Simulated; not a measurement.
## Electronic structure of CH5B (SMILES BC) in real space

Input file:

```
basis:
  gaussian:
    orbitals: def2-TZVPD
crystal:
  periodic: [false, false, false]
  atoms:
    - {symbol: C, position_ang: [1.211693, -1.123704, -1.390619]}
    - {symbol: B, position_ang: [0.520445, -0.858503, -0.026322]}
    - {symbol: H, position_ang: [-0.577032, -1.311343, 0.213265]}
    - {symbol: H, position_ang: [1.742095, -2.084398, -1.201767]}
    - {symbol: H, position_ang: [1.094873, -0.260376, 0.856404]}
    - {symbol: H, position_ang: [0.536906, -1.320822, -2.236871]}
    - {symbol: H, position_ang: [1.994682, -0.405536, -1.676102]}
hamiltonian:
  xc: pbe0
output: {forces: true, orbitals: {seedname: orbitals}}
```

Run with:

```sh
dft run input.yaml --threads 1 --pin off --max-ram 2610MiB --events-out events.jsonl --progress --plain --runs-dir runs
```

Geometry: r2SCAN-D4/def2-SVP.

Method: isolated molecule in a Gaussian basis; Kohn-Sham density functional theory, functional PBE0.

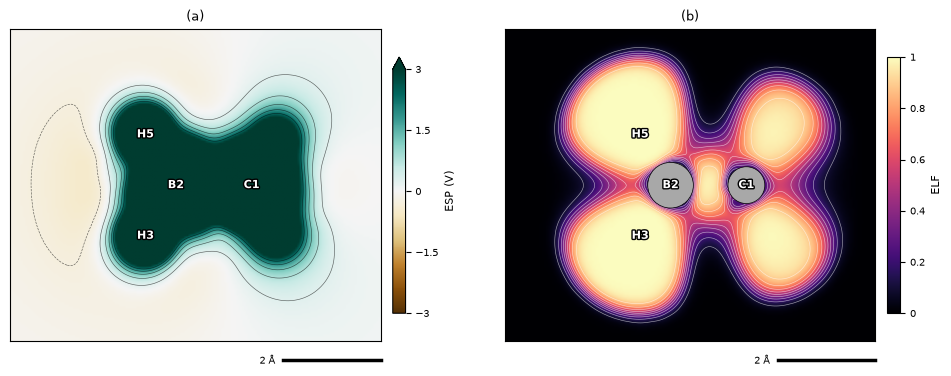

Figure 1. (a) electrostatic potential; (b) electron localisation function on the plane of atoms C1, B2 and H5. Grey discs cover the atomic cores in the ELF map.

> Read the bonding off the picture.

The section cuts through C, B and H sites. C–B (1.55 Å): the ELF peaks at about 1 between the atoms, as expected for localised, covalent bonding. B–H (1.21 Å): the ELF climbs to about 1 towards the hydrogen, as it does in any bond to H; an ordinary covalent bond to hydrogen. In this plane, outside the dense part of the molecule, the potential is most negative (−0.5 V) near H3 and H5.

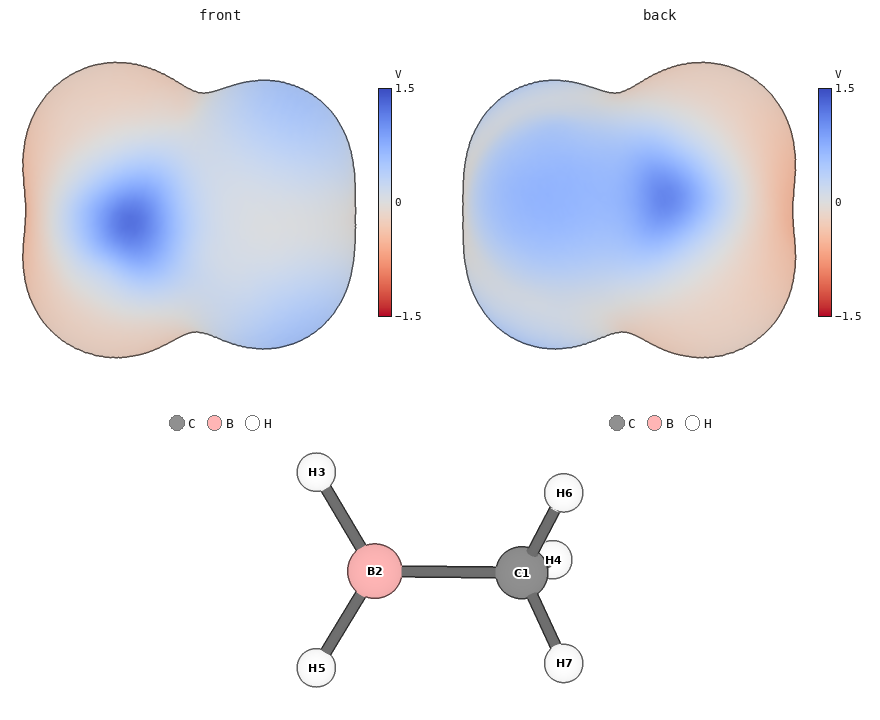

Figure 2. The electrostatic potential painted on the density surface at 0.001 e/bohr³, seen from the front and from behind; red is negative and blue positive. The bare structure is drawn below in the same view.

> Which sites attract a positive test charge, and which a negative one?

A positive charge is drawn to the negative regions and a negative charge to the positive ones. The most negative region (about −0.5 V) lies over H3, the most positive (about +1.1 V) over B2.

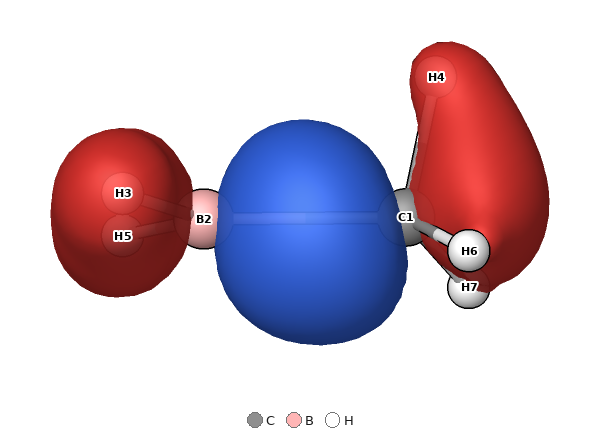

Figure 3. The HOMO−1 at ±0.2 Å⁻³ᐟ² (red and blue are the two phases), seen from one side.

> Where does this orbital lie, and at what energy?

It lies mainly on C1 (about 40 %), B2 (about 30 %), H3 (about 10 %) and H5 (about 10 %). Its energy is −9.45 eV.

Timing: the run behind this (7 atoms in its input) needed 1.8 s of wall time on one thread of Intel Xeon Platinum 8375C (Ice Lake). The host was shared, so the time is rough. The program was a development build.
